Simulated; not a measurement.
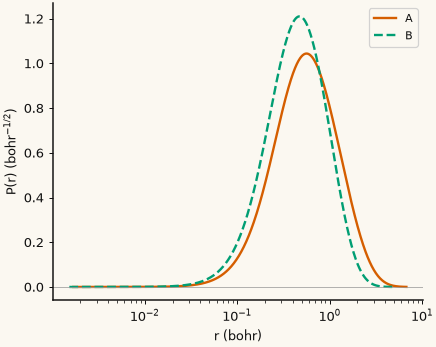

Two nuclei with the same 28 electrons, [Ar] 3d10, were computed: As⁵⁺; Zn²⁺. Level of theory: scalar-relativistic Kohn-Sham, LB94 model potential, spin-polarised, spherical densities, finite nucleus. Computed with the in-house radial solver.

The plot shows P(r) = r R(r) of the 3d down orbital in both runs (large components where relativistic).

Which curve belongs to which run?

Answer. A is Zn²⁺ (⟨r⟩ = 0.868 bohr, eigenvalue −40.7 eV); B is As⁵⁺ (⟨r⟩ = 0.660 bohr, eigenvalue −120.7 eV). The larger nuclear charge pulls the orbital in.

Timing: of two timed runs behind this, the shorter took 3.9 s of wall time and the longer 4.1 s, on one thread (processor not recorded).
